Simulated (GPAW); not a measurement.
# Sc chain with an S atom on top of one atom: one junction, four ways to compute it

The conductance of a Sc chain with an S atom on top of one atom at zero bias, for electrons of each energy, on one geometry (GPAW), by PBE and DZP basis; PBE and SZP basis; PBE and SZ basis; RPBE and DZP basis. SZ, SZP and DZP are atomic-orbital bases of growing size. The atoms stand where they were built, without relaxation. Both spins are treated alike.

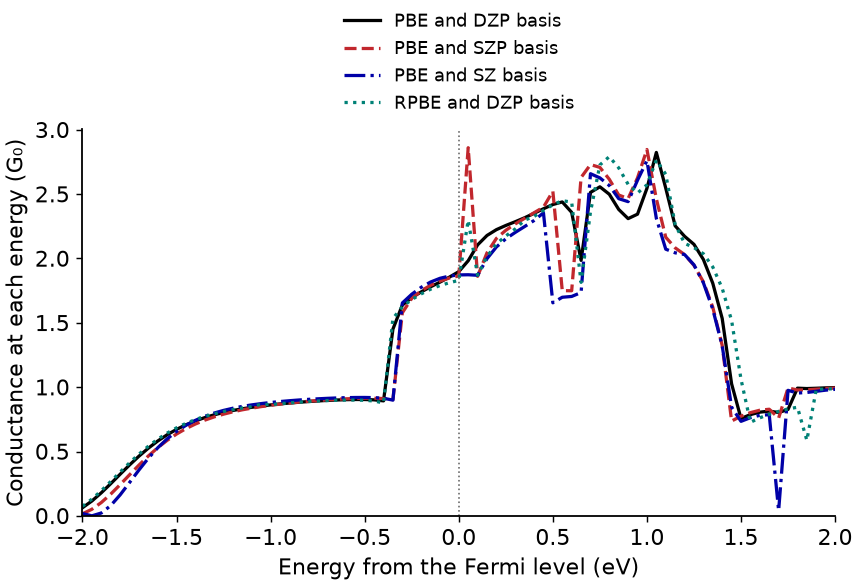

| run | conductance at the Fermi level (G₀ = 2e²/h) |
| --- | --- |
| PBE and DZP basis | 1.90 |
| PBE and SZP basis | 1.86 |
| PBE and SZ basis | 1.87 |
| RPBE and DZP basis | 1.83 |

At the Fermi level the conductances lie within 4 % of each other. The largest difference from the first one anywhere in the window is 0.88 G₀. Peaks and dips narrower than the step between energies can be missed or misdrawn.

Measured cost of this study's runs, whether or not they are used above (GPAW, transmission, Sc13S, 14 atoms, k-mesh 1×1×2, transverse mesh 1×1), all on 1 thread of Arm Neoverse V2, shared host:

| level | basis | wall time |
| --- | --- | --- |
| PBE, LCAO | dzp | 2.8 min |
| PBE, LCAO | szp(dzp) | 2 min |
| PBE, LCAO | sz(dzp) | 87 s |
| RPBE, LCAO | dzp | 3.3 min |
